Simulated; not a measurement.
C$_{2}$H$_{7}$AlZn (SMILES [CH3][Zn][CH2][AlH2])

Input

```
crystal:
  periodic: [false, false, false]
  atoms:
    - {symbol: C, position_ang: [-0.080162, 2.545413, 0.053898]}
    - {symbol: Zn, position_ang: [-0.386864, 0.630268, 0.131263]}
    - {symbol: C, position_ang: [-0.712764, -1.288386, 0.214922]}
    - {symbol: Al, position_ang: [0.825432, -2.320869, -0.290814]}
    - {symbol: H, position_ang: [-0.192066, 2.999620, 1.041687]}
    - {symbol: H, position_ang: [-0.791392, 3.028620, -0.620776]}
    - {symbol: H, position_ang: [0.928051, 2.766816, -0.305672]}
    - {symbol: H, position_ang: [-1.566647, -1.458734, -0.451601]}
    - {symbol: H, position_ang: [-1.020458, -1.477551, 1.250228]}
    - {symbol: H, position_ang: [1.079325, -2.696854, -1.817349]}
    - {symbol: H, position_ang: [1.917535, -2.728342, 0.794204]}
basis:
  gaussian: {orbitals: def2-TZVPP}
hamiltonian: {xc: pbe0, dispersion: d4}
output: {orbitals: {seedname: orbitals}}
```

Launched as:

```sh
dft run in.yaml --threads 2 --pin off --events-out ev --progress --plain --max-ram 31744MiB --backend cpu
```

Geometry: PBE0-D4/def2-TZVP.

All numbers below come from an electronic-structure code, RKS PBE0-D4/def2-TZVPP.

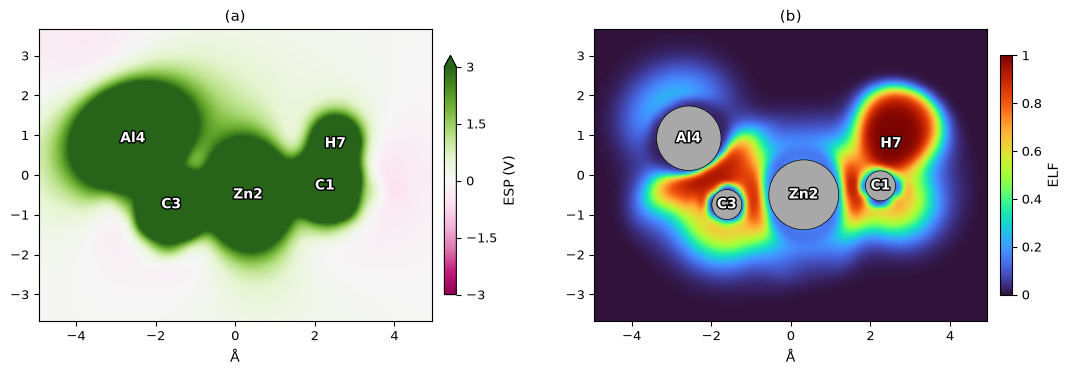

Figure 1. (a) electrostatic potential; (b) ELF on the plane of atoms Zn2, C3 and Al4. Grey discs cover the atomic cores in the ELF map.

Q: Read the bonding off the picture.

A:
- The section cuts through C, Zn, Al and H sites.
- C–Al (1.92 Å): the ELF peaks at about 0.95 between the atoms; a polar covalent bond.
- C–Zn (1.94 Å): the ELF peaks at about 0.90 in the valence shell of C, 0.7 Å from its nucleus, and is about 0.45 at the midpoint.
- C–H (1.09 Å): the ELF climbs to about 1 towards the hydrogen, as it does in any bond to H: a covalent bond by its length.
- In this plane, outside the dense part of the molecule, the potential is most negative (−0.5 V) near C1.

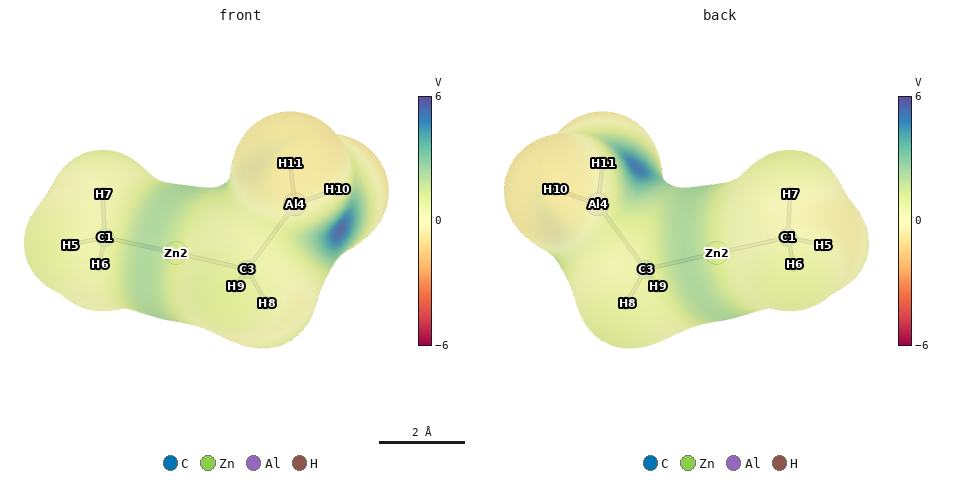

Figure 2. The molecular electrostatic potential painted on the density surface at 0.004 e/bohr³, seen from the front and from behind; red is negative and blue positive.

Q: Where is the surface potential most negative and most positive?

A: The most negative region (about −0.6 V, or −14 kcal/mol for a unit charge) lies over H10 and H11, the most positive (about +5.1 V, or +118 kcal/mol for a unit charge) over Al4.

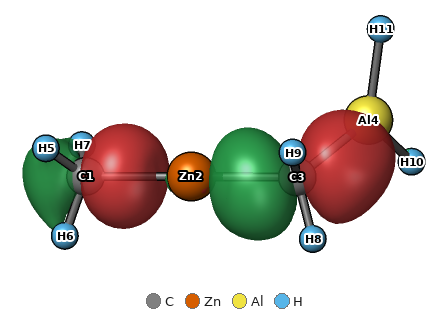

Figure 3. The HOMO at ±0.15 Å⁻³ᐟ² (green and red are the two phases), seen at an oblique angle.

Q: What is the character of this orbital?

A: By Hirshfeld shares it lies mainly on C3 (about 35 %), C1 (about 20 %), Zn2 (about 15 %) and Al4 (about 10 %). Its energy is −7.16 eV.

Run time: the PBE0-D4/def2-TZVPP single point behind this (11 atoms in its input) needed 6 s (wall time) on 2 threads of AMD EPYC 7R13. The host was shared, so the time is rough. The program was a development build.
